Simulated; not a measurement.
# CH5NOSeSi: single point in a Gaussian basis

Wanted for CH5NOSeSi: a single point in a Gaussian basis. SMILES: O=C([SeH])N[SiH3].

Program: an electronic-structure code, driven from Python. Level of theory: MP2/6-31G*. These are calculated values, not measurements.

**1. The structure**

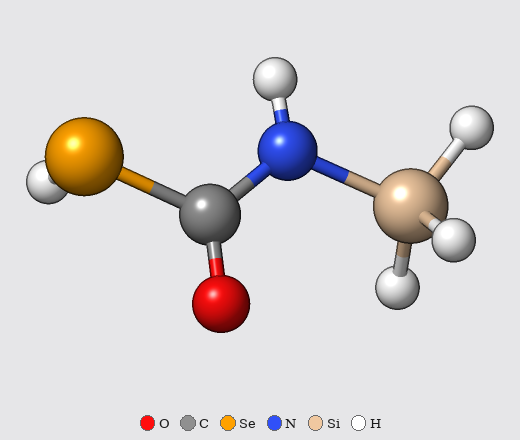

The structure that the script starts from, seen from a chosen angle (oxygen red, carbon grey, selenium orange, nitrogen blue, silicon light orange, hydrogen white).

The script holds or builds the structure itself.

**2. Script**

ch5nosesi_energy.py reads:

```python
import logging
import sys

import dft as az
from ase import Atoms
import numpy as np

logging.basicConfig(stream=sys.stdout, format="%(levelname)s %(message)s")
log = logging.getLogger("run")
log.setLevel(logging.INFO)


def main() -> None:
    atoms = Atoms(["O", "C", "Se", "N", "Si", "H", "H", "H", "H", "H"], positions=[
        (-0.5144, -1.6347, 0.8852),
        (0.318, -0.697, 0.9245),
        (1.4978, -0.6523, 2.3986),
        (0.5066, 0.299, -0.1114),
        (-0.6601, 0.3118, -1.5469),
        (0.5727, 0.2826, 3.1828),
        (1.2004, 1.0225, -0.0378),
        (-0.4969, -0.9268, -2.2783),
        (-2.0466, 0.5005, -1.0319),
        (-0.2944, 1.4433, -2.3818),
    ])
    mol = az.Crystal.molecule_from_ase(atoms)

    setup = (
        mol.calculation()
        .basis(gaussian="6-31G*")
        .correlation("mp2")
        .scf(lower_state_search="standard")
        .forces()
    )
    summary = setup.session().plan(threads=1).execute().report

    log.info(f"E = {summary['free_energy_ev']:.6f} eV = {summary['free_energy_ev'] / 27.211386246:.7f} Ha")
    print("converged:", summary["converged"], " doubts:", summary["published_state_doubts"] or "none")

    print("correlation energy", round(summary["free_energy_ev"] - summary["reference_energy_ev"], 5), "eV")
    cluster = summary["correlation"].get("coupled_cluster")
    if cluster:
        print("cycles", cluster["cycles"], " T1 diagnostic", round(cluster["t1_diagnostic"], 4), " largest double", round(cluster["largest_double"], 4))

    symbols = [site.symbol for site in mol.cartesian_sites]
    forces = np.array(summary["forces_ev_ang"])
    print("largest force", round(float(np.linalg.norm(forces, axis=1).max()), 4), "eV/A, rms", round(float(np.sqrt((forces ** 2).mean())), 4))

    charges = summary["charge_distribution"]
    print("dipole moment", round(4.803205 * float(np.linalg.norm(charges["dipole_moment_e_ang"])), 3), "D")
    print("Mulliken:", [(s, round(q, 3)) for s, q in zip(symbols, charges["mulliken_charges_e"])])


if __name__ == "__main__":
    main()
```

**3. The run**

Command:

```
> python ch5nosesi_energy.py
```

Standard output:

```text
INFO E = -77807.077804 eV = -2859.3573698 Ha
converged: True  doubts: none
correlation energy -22.29815 eV
largest force 3.1114 eV/A, rms 1.105
dipole moment 3.345 D
Mulliken: [('O', -0.4), ('C', 0.449), ('Se', -0.107), ('N', -0.819), ('Si', 0.659), ('H', 0.119), ('H', 0.386), ('H', -0.085), ('H', -0.096), ('H', -0.105)]
```

Wall time 7.2 s (1 thread of Arm Neoverse V2, shared host); peak memory 0.33 GiB.

Lines on the test bed's own set-up are left out of the output.

**4. What the engine kept of the run**

The report of the run holds:

| item | value |
| --- | --- |
| SCF cycles in all | 16 |
| orbitals (without the frozen core) | 92 |
| total energy (eV) | -77807.07780 |

**5. The command-line twin**

Run from a file, the same calculation prints its log.

input.yaml reads:

```yaml
crystal:
  periodic: [false, false, false]
  atoms:
    - { symbol: O, position_ang: [-0.5144, -1.6347, 0.8852] }
    - { symbol: C, position_ang: [0.318, -0.697, 0.9245] }
    - { symbol: Se, position_ang: [1.4978, -0.6523, 2.3986] }
    - { symbol: "N", position_ang: [0.5066, 0.299, -0.1114] }
    - { symbol: Si, position_ang: [-0.6601, 0.3118, -1.5469] }
    - { symbol: H, position_ang: [0.5727, 0.2826, 3.1828] }
    - { symbol: H, position_ang: [1.2004, 1.0225, -0.0378] }
    - { symbol: H, position_ang: [-0.4969, -0.9268, -2.2783] }
    - { symbol: H, position_ang: [-2.0466, 0.5005, -1.0319] }
    - { symbol: H, position_ang: [-0.2944, 1.4433, -2.3818] }
basis:
  gaussian: { orbitals: "6-31G*" }
correlation:
  method: mp2
scf:
  lower_state_search: standard
output:
  forces: true
```

Command:

```
> dft run input.yaml --threads 1 --pin off --max-ram 4096MiB --backend cpu --events-out ev --progress --plain --runs-dir out
```

Standard output (excerpt; [...] marks lines left out):

```text
Warning: RAYON_NUM_THREADS=1 ignored (pool sized by the plan → 1); use --threads N
[...]
Functional definition: HF
[...]
1065 factors; integrals over basis functions are off by at most 7.3e-4 eV
[...]
mean field -77784.77965369 eV, -2858.5379278558 hartree, gradient 3.4e-6 eV, S^2 0.000000; 0 other end points of the search recorded, 0 dependent functions left out
17 core orbitals not correlated: weight in the atoms' cores, before any rotation towards them, 1.000 or more for the frozen orbitals, at most 0.000 for the correlated occupied ones
reference -77784.77965369 eV, -2858.5379278558 hartree; 20, 20 occupied and 72, 72 virtual orbitals, 1065 factors
second order -22.29815034 eV of doubles, -0.00000000 eV of singles
[...]
Total energy: -77807.07780403 eV, -2859.3573697665 hartree
Atom 0 at    -0.514400    -1.634700     0.885200 Å, force     1.157279     2.201689    -0.776864 eV/Å
Atom 1 at     0.318000    -0.697000     0.924500 Å, force    -1.485729    -0.116321    -2.576852 eV/Å
Atom 2 at     1.497800    -0.652300     2.398600 Å, force     0.544148     1.132454     1.779071 eV/Å
Atom 3 at     0.506600     0.299000    -0.111400 Å, force    -2.091756    -2.272286     0.376988 eV/Å
Atom 4 at    -0.660100     0.311800    -1.546900 Å, force     0.307113    -0.168410     1.920342 eV/Å
Atom 5 at     0.572700     0.282600     3.182800 Å, force     0.693102    -0.697031    -0.562526 eV/Å
Atom 6 at     1.200400     1.022500    -0.037800 Å, force     0.452985     0.057309     0.597600 eV/Å
Atom 7 at    -0.496900    -0.926800    -2.278300 Å, force    -0.056789    -0.538741    -0.360859 eV/Å
Atom 8 at    -2.046600     0.500500    -1.031900 Å, force     0.182948    -0.105449    -0.158210 eV/Å
Atom 9 at    -0.294400     1.443300    -2.381800 Å, force     0.296700     0.506786    -0.238690 eV/Å
Dipole moment:     0.127508     0.637709    -0.249346 e Å
```

It took 6.8 s on 1 thread of Arm Neoverse V2, shared host; peak memory 0.25 GiB.

Script and command line differ by 0.000 meV in the energy.

**6. Outcome**

```
     quantity           value
 total energy  -77807.0778 eV
largest force      3.111 eV/Å
dipole moment          3.35 D
```

Forces reach 3.11 eV/Å, so the atoms aren't at rest. Notes:
- The geometry is a force-field or estimated start, not a minimum of this method, and the basis set is short of its limit.
- Inner cores stay frozen; a filled d shell under the valence of the heavier atoms is correlated with it.
